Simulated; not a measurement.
# F2H4W: molecular dynamics, part 2 of 2

Purpose: to follow the molecule's vibrations and see whether its bonds hold. The start is relaxed first. Runs: 150 steps of 0.5 fs under a Nosé-Hoover thermostat, set from 1000 K to 2000 K by a schedule; 150 steps of 0.25 fs under a Langevin thermostat at 2000 K.

RKS PBE-D4/def2-SVP. The steps go on from the part before.

### Step 6. Snapshots as a file

Positions (Å) and forces (eV/Å):

```xyz
7
time_fs=9.5 T=360 dE=0.4154
W     0.010   -0.355   -0.349    0.725    2.008   -0.179
H    -0.184   -0.009    1.302    0.144   -0.086   -0.108
H     1.589    0.079    0.321   -1.051    0.169   -0.067
H    -0.529    1.215    0.205    0.849   -0.190   -0.881
H    -1.416    0.121    0.343   -0.320   -0.316    0.265
F    -0.037   -2.035    0.423   -0.166   -1.248    0.068
F    -0.028    0.440   -2.119   -0.181   -0.336    0.903
7
time_fs=19.0 T=632 dE=0.2436
W     0.020   -0.353   -0.349   -1.425   -0.605   -1.661
H    -0.247   -0.039    1.282    0.131    0.634    0.031
H     1.326    0.148    0.476    0.851    0.563    0.683
H    -0.507    1.192   -0.130   -0.410    0.726    0.644
H    -1.465   -0.297    0.524    0.623    0.304   -0.438
F    -0.080   -2.038    0.427    0.069   -1.016   -0.118
F    -0.062    0.445   -2.119    0.162   -0.606    0.860
7
time_fs=28.0 T=396 dE=0.4027
W     0.027   -0.350   -0.354    0.845    1.775    1.605
H    -0.220    0.274    1.202   -0.098   -0.384   -0.132
H     1.178    0.416    0.783   -0.411   -0.695   -1.027
H    -0.579    1.304   -0.174   -0.065   -0.958    0.136
H    -1.348   -0.460    0.512   -0.909    0.769    0.109
F    -0.117   -2.082    0.424    0.494    0.085   -0.554
F    -0.090    0.424   -2.085    0.145   -0.593   -0.135
7
time_fs=37.5 T=458 dE=0.3717
W     0.034   -0.341   -0.352   -2.107   -1.212    2.011
H    -0.290    0.361    1.128   -0.108   -0.530    0.431
H     1.092    0.422    0.630    1.245    0.468    0.336
H    -0.784    1.055   -0.118   -0.019    1.009   -0.493
H    -1.508   -0.157    0.387    0.632   -0.698   -0.292
F    -0.138   -2.125    0.399    0.186    0.912   -0.642
F    -0.112    0.379   -2.057    0.170    0.052   -1.351
7
time_fs=47.0 T=602 dE=0.2945
W     0.036   -0.335   -0.341    0.278   -0.389    0.403
H    -0.422    0.072    1.252    0.161    0.417   -0.256
H     1.452    0.461    0.398   -1.018   -0.261    0.017
H    -0.850    1.163   -0.323    0.577   -0.413    0.658
H    -1.514   -0.215    0.167   -0.394   -0.120    0.430
F    -0.149   -2.129    0.343    0.200    1.004   -0.565
F    -0.127    0.330   -2.082    0.197   -0.237   -0.688
7
time_fs=56.0 T=787 dE=0.1937
W     0.036   -0.332   -0.329   -0.546   -0.743   -1.879
H    -0.425    0.043    1.262    0.276    0.271   -0.043
H     1.375    0.472    0.314   -0.088    0.360    0.759
H    -0.605    1.210   -0.125   -0.271    0.067    0.238
H    -1.587   -0.372    0.196    0.502    0.604    0.085
F    -0.152   -2.095    0.267    0.099   -0.389    0.169
F    -0.134    0.274   -2.134    0.028   -0.169    0.671
7
time_fs=65.5 T=648 dE=0.3148
W     0.036   -0.329   -0.322    0.145    2.709   -0.456
H    -0.248    0.173    1.256   -0.214   -0.611    0.379
H     1.118    0.590    0.646    0.305   -0.514   -0.365
H    -0.493    1.212    0.181   -0.132    0.126   -0.941
H    -1.487   -0.157    0.356    0.068   -0.156   -0.235
F    -0.151   -2.076    0.191   -0.084   -1.655    0.774
F    -0.140    0.206   -2.166   -0.089    0.100    0.842
7
time_fs=75.0 T=657 dE=0.3396
W     0.037   -0.317   -0.318    0.844    0.687    0.322
H    -0.222   -0.055    1.391   -0.252    0.432   -0.541
H     1.117    0.411    0.869   -0.062   -0.526   -0.797
H    -0.501    1.333   -0.060    0.136   -0.535    0.160
H    -1.410   -0.015    0.381   -0.646   -0.334    0.039
F    -0.152   -2.122    0.145   -0.058    0.002    0.306
F    -0.149    0.140   -2.160    0.037    0.275    0.511
```

On run 1: The set-point goes from 1000 to 2000 K in 75 fs, and the last tenth of the run averages 585 K. Such a rate, of order 10^16 K/s, is far beyond any furnace or quench, and the atoms lag the set-point. The conserved energy strays from its start by at most 0.23 meV/atom, 0.4 % of the mean kinetic energy, so a step of 0.5 fs is short enough over this time. The bonds all hold.

### Step 7. Run 2

150 steps of 0.25 fs under a Langevin thermostat at 2000 K, starting from the last frame of an earlier run, with new velocities. H is given a mass of 10 u.

input.yaml

```yaml
crystal:
  periodic: [false, false, false]
  atoms:
    - { symbol: W, position_ang: [0.036717, -0.316942, -0.318393] }
    - { symbol: H, position_ang: [-0.222185, -0.05486, 1.39071] }
    - { symbol: H, position_ang: [1.117235, 0.410932, 0.869393] }
    - { symbol: H, position_ang: [-0.50099, 1.33284, -0.059666] }
    - { symbol: H, position_ang: [-1.410346, -0.01482, 0.381022] }
    - { symbol: F, position_ang: [-0.152414, -2.121499, 0.144586] }
    - { symbol: F, position_ang: [-0.148956, 0.140124, -2.160067] }
basis:
  gaussian: { orbitals: def2-SVP }
hamiltonian:
  xc: pbe
  dispersion: d4
md:
  timestep: 0.25
  n_steps: 150
  ensemble: nvt_langevin
  temperature: 2000.0
  initial_velocities: maxwell_boltzmann
  seed: 774765
  friction: 0.01
  masses: [{ species: H, mass: 10.0 }]
```

Run with:

```sh
dft run input.yaml --threads 1 --pin off --max-ram 2048MiB --backend cpu --events-out ev --progress --plain --runs-dir out
```

What it wrote, shortened:

```text
Warning: RAYON_NUM_THREADS=1 ignored (pool sized by the plan → 1); use --threads N
[...]
Functional definition: PBE
[...]
835 factors; their error is unknown
[...]
mean field -7316.19527181 eV, -268.8652171437 hartree, gradient 5.9e-5 eV, S^2 0.000000; 0 other end points of the search recorded, 0 dependent functions left out
[...]
reference -7316.19533351 eV, -268.8652194113 hartree; 18, 18 occupied and 62, 62 virtual orbitals, 835 factors
md step     0: t =     0.00 fs  T =  1714.3 K  F+E_penalty+E_count = -7316.30590537 eV  E_kin = 1.551120 eV  (28 SCF iters)
[...]
md step    18: t =     4.50 fs  T =  1541.6 K  F+E_penalty+E_count = -7316.22647150 eV  E_kin = 1.394904 eV  (34 SCF iters, 3 dispersion substeps)
[...]
md step    36: t =     9.00 fs  T =  1202.5 K  F+E_penalty+E_count = -7315.95619002 eV  E_kin = 1.088017 eV  (34 SCF iters, 3 dispersion substeps)
[...]
md step    54: t =    13.50 fs  T =   887.9 K  F+E_penalty+E_count = -7315.90016753 eV  E_kin = 0.803352 eV  (34 SCF iters, 3 dispersion substeps)
[...]
md step    72: t =    18.00 fs  T =  1278.4 K  F+E_penalty+E_count = -7316.03632572 eV  E_kin = 1.156679 eV  (34 SCF iters, 3 dispersion substeps)
md step    73: t =    18.25 fs  T =  1381.2 K  F+E_penalty+E_count = -7316.04414566 eV  E_kin = 1.249764 eV  (34 SCF iters, 3 dispersion substeps)
md step    74: t =    18.50 fs  T =  1355.4 K  F+E_penalty+E_count = -7316.05103913 eV  E_kin = 1.226412 eV  (34 SCF iters, 3 dispersion substeps)
```

### Step 8. The log goes on: dynamics from the last frame of an earlier run

The log, continued, shortened:

```text
md step    75: t =    18.75 fs  T =  1401.2 K  F+E_penalty+E_count = -7316.05815624 eV  E_kin = 1.267879 eV  (34 SCF iters, 3 dispersion substeps)
[...]
md step    94: t =    23.50 fs  T =  1508.7 K  F+E_penalty+E_count = -7316.13076761 eV  E_kin = 1.365094 eV  (34 SCF iters, 3 dispersion substeps)
[...]
md step   113: t =    28.25 fs  T =  1626.1 K  F+E_penalty+E_count = -7316.04808853 eV  E_kin = 1.471351 eV  (34 SCF iters, 3 dispersion substeps)
[...]
md step   132: t =    33.00 fs  T =  1534.2 K  F+E_penalty+E_count = -7315.82764263 eV  E_kin = 1.388204 eV  (34 SCF iters, 3 dispersion substeps)
[...]
md step   149: t =    37.25 fs  T =  1079.2 K  F+E_penalty+E_count = -7315.64117109 eV  E_kin = 0.976458 eV  (34 SCF iters, 3 dispersion substeps)
[...]
md step   150: t =    37.50 fs  T =  1002.7 K  F+E_penalty+E_count = -7315.63632428 eV  E_kin = 0.907261 eV  (45 SCF iters, 3 dispersion substeps)
Total energy: -7315.63638726 eV, -268.8446785155 hartree
Atom 0 at     0.042840    -0.319902    -0.347850 Å, force    -0.043629     0.663380     2.962643 eV/Å
Atom 1 at    -0.552067     0.174119     1.375617 Å, force     0.473707    -1.303625    -1.592440 eV/Å
Atom 2 at     1.259993     0.773264     0.261743 Å, force    -0.795753     0.040799     0.313250 eV/Å
Atom 3 at    -0.605619     1.299492     0.086229 Å, force     0.517243    -1.139407    -0.484711 eV/Å
Atom 4 at    -1.621904    -0.208624    -0.553365 Å, force    -0.276351     0.544254     1.253819 eV/Å
Atom 5 at     0.045042    -2.205311     0.065887 Å, force    -0.105299     0.731918     0.121101 eV/Å
Atom 6 at    -0.206244     0.440019    -1.965113 Å, force     0.230082     0.462681    -2.573662 eV/Å
Dipole moment:     0.312860    -0.136749    -0.295577 e Å
```

Wall time 5.3 min (1 thread of Arm Neoverse V2, shared host); peak memory 0.14 GiB.

### Step 9. The trajectory

The trajectory, every 11 steps (energies from step 0):

| time (fs) | T (K) | potential energy change (meV/atom) |
| --- | --- | --- |
| 0.0 | 1714 | 0.0 |
| 2.8 | 1677 | 1.0 |
| 5.5 | 1443 | 19.5 |
| 8.2 | 1307 | 43.7 |
| 11.0 | 1013 | 60.7 |
| 13.8 | 891 | 57.1 |
| 16.5 | 985 | 46.2 |
| 19.2 | 1280 | 33.3 |
| 22.0 | 1562 | 25.7 |
| 24.8 | 1626 | 26.0 |
| 27.5 | 1649 | 33.8 |
| 30.2 | 1840 | 47.1 |
| 33.0 | 1534 | 68.3 |
| 35.8 | 1171 | 88.3 |
| 37.5 | 1003 | 95.7 |

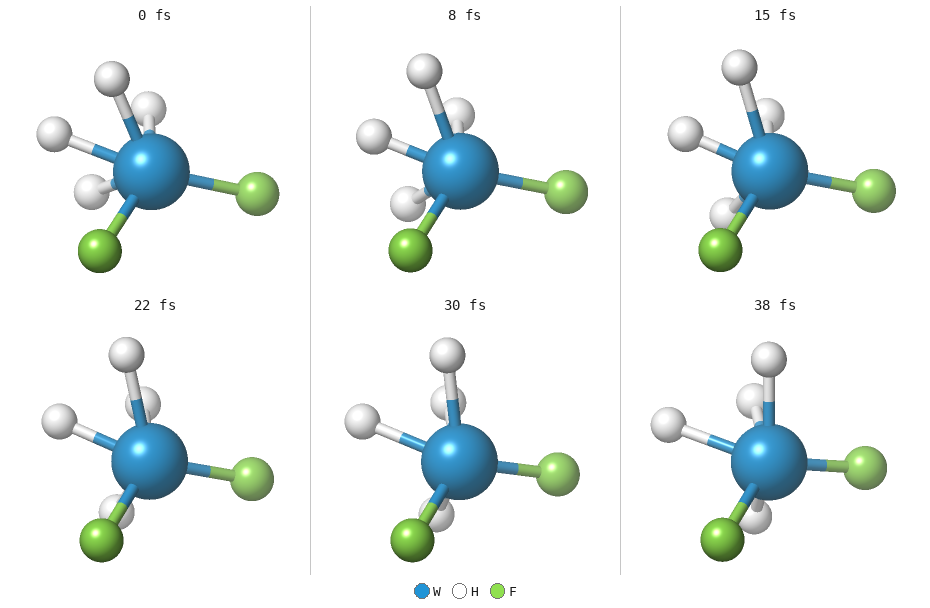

Six frames of the run, seen from a chosen angle. Sticks join atoms within a bonding distance in each frame.

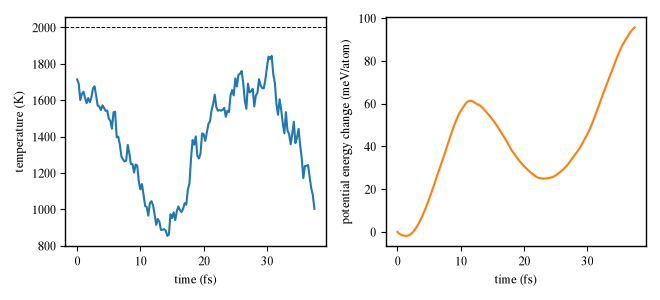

Time series of the run, each on its own scale. The dashed line is the set temperature.

### Step 10. Snapshots as a file

Extended XYZ, with forces in eV/Å:

```xyz
7
time_fs=4.8 T=1543 dE=0.0932
W     0.039   -0.313   -0.308    1.404   -0.145   -1.306
H    -0.175   -0.076    1.276   -0.882    0.835    1.440
H     1.196    0.469    0.879   -0.653   -0.800   -1.274
H    -0.541    1.273   -0.065    0.000    0.015    0.366
H    -1.516   -0.046    0.282    0.279   -0.434   -0.172
F    -0.116   -2.136    0.143   -0.078    0.237    0.284
F    -0.174    0.178   -2.151   -0.071    0.292    0.662
7
time_fs=9.5 T=1241 dE=0.3755
W     0.047   -0.311   -0.304    1.831   -0.452   -3.444
H    -0.137   -0.075    1.202   -1.497    1.185    3.366
H     1.244    0.530    0.853   -0.902   -0.903   -1.365
H    -0.564    1.248   -0.087   -0.077    0.221    0.521
H    -1.606   -0.095    0.139    0.903   -0.367   -0.030
F    -0.092   -2.132    0.136   -0.116   -0.007    0.393
F    -0.184    0.210   -2.134   -0.142    0.323    0.560
7
time_fs=14.0 T=883 dE=0.3936
W     0.055   -0.312   -0.304    1.530   -0.095   -3.424
H    -0.132   -0.036    1.199   -1.579    1.053    3.212
H     1.259    0.586    0.806   -0.984   -0.919   -1.277
H    -0.570    1.258   -0.089    0.011   -0.015    0.450
H    -1.667   -0.133    0.001    1.260   -0.248    0.191
F    -0.082   -2.133    0.132   -0.116   -0.084    0.445
F    -0.190    0.226   -2.116   -0.121    0.307    0.404
7
time_fs=18.8 T=1401 dE=0.2477
W     0.057   -0.312   -0.312    0.974    0.827   -1.816
H    -0.178    0.033    1.237   -1.205    0.441    1.543
H     1.280    0.643    0.754   -1.150   -0.966   -1.197
H    -0.576    1.279   -0.070    0.143   -0.410    0.229
H    -1.699   -0.169   -0.132    1.340   -0.105    0.423
F    -0.073   -2.141    0.119   -0.110    0.063    0.411
F    -0.210    0.253   -2.106    0.008    0.150    0.407
7
time_fs=23.5 T=1509 dE=0.1751
W     0.054   -0.311   -0.323    0.275    1.984   -0.195
H    -0.278    0.100    1.296   -0.601   -0.320   -0.194
H     1.294    0.699    0.656   -1.249   -0.935   -0.961
H    -0.587    1.284   -0.030    0.222   -0.597   -0.009
H    -1.719   -0.173   -0.257    1.355   -0.021    0.622
F    -0.057   -2.142    0.089   -0.144   -0.109    0.458
F    -0.230    0.290   -2.093    0.142   -0.003    0.278
7
time_fs=28.0 T=1566 dE=0.2509
W     0.049   -0.311   -0.332    0.006    2.263    1.413
H    -0.379    0.157    1.349   -0.105   -0.878   -1.145
H     1.296    0.738    0.542   -1.240   -0.790   -0.652
H    -0.593    1.286    0.013    0.303   -0.728   -0.206
H    -1.701   -0.169   -0.369    1.020    0.097    0.863
F    -0.036   -2.151    0.073   -0.150   -0.068    0.413
F    -0.239    0.334   -2.047    0.166    0.104   -0.686
7
time_fs=32.8 T=1418 dE=0.4649
W     0.045   -0.316   -0.342    0.069    1.741    2.763
H    -0.488    0.180    1.369    0.276   -1.188   -1.505
H     1.292    0.766    0.408   -1.167   -0.535   -0.245
H    -0.608    1.302    0.050    0.460   -1.049   -0.373
H    -1.655   -0.188   -0.469    0.313    0.315    1.095
F    -0.001   -2.179    0.068   -0.121    0.374    0.230
F    -0.231    0.392   -1.994    0.169    0.341   -1.965
7
time_fs=37.5 T=1003 dE=0.6696
W     0.043   -0.320   -0.348   -0.044    0.663    2.963
H    -0.552    0.174    1.376    0.474   -1.304   -1.592
H     1.260    0.773    0.262   -0.796    0.041    0.313
H    -0.606    1.300    0.086    0.517   -1.139   -0.485
H    -1.622   -0.209   -0.553   -0.276    0.544    1.254
F     0.045   -2.205    0.066   -0.105    0.732    0.121
F    -0.206    0.440   -1.965    0.230    0.463   -2.574
```

Reading of run 2. Against a set 2000 K the second half averages 1519 K with a spread of 184 K; 48 meV/atom has gone into potential energy, and a thermostat that acts over some 100 fs has not made it up in 38 fs. The bonding pattern survives the run.

### Step 11. What came out

The summary covers parts 1 to 2.

```
                                     quantity                                    value
                      relaxation of the start                  8 moves, 3.878 eV lower
                                run 1: length                      150 steps of 0.5 fs
      run 1: temperature, first and last step                           1000 and 657 K
              run 1: temperature, second half            mean 628 K, from 451 to 869 K
         run 1: potential energy, second half  +43 meV/atom from this run's first step
run 1: largest change of the conserved energy                            0.23 meV/atom
                run 1: bonds formed or broken                                        0
                                run 2: length                     150 steps of 0.25 fs
      run 2: temperature, first and last step                          1714 and 1003 K
              run 2: temperature, second half         mean 1519 K, from 1003 to 1844 K
         run 2: potential energy, second half  +48 meV/atom from this run's first step
                run 2: bonds formed or broken                                        0
```

Mean temperatures of the second halves: 628 K, 1519 K. No bond formed or broke in any run. 38 fs on 7 atoms is far too short and small for converged averages.
